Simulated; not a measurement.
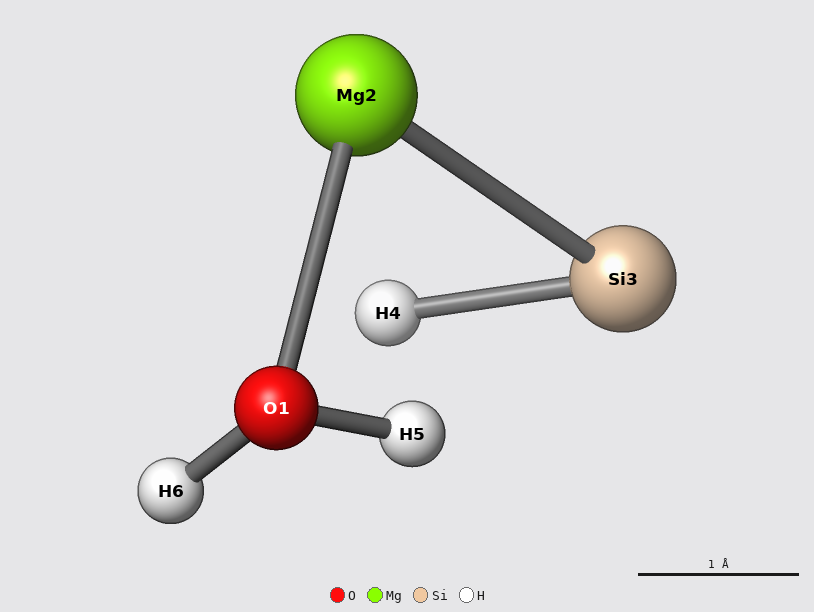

Atoms carry their numbers in the input. Charge −1, singlet. The computed structure is the end point of a PBE0-D4/def2-TZVPD optimisation. No frequency run is at hand to confirm it as a minimum.

List the bonds and their lengths.

```csv
bond,length (Å)
O1–Mg2,2.279
O1–H5,1.023
O1–H6,0.968
Mg2–Si3,2.501
Si3–H4,1.578
```

Time and hardware: the PBE0-D4/def2-TZVPD run behind this (6 atoms in its input) needed 53 s (wall time) on 2 threads of Intel Xeon Platinum 8259CL. The host was shared with other jobs. The program was a development build.
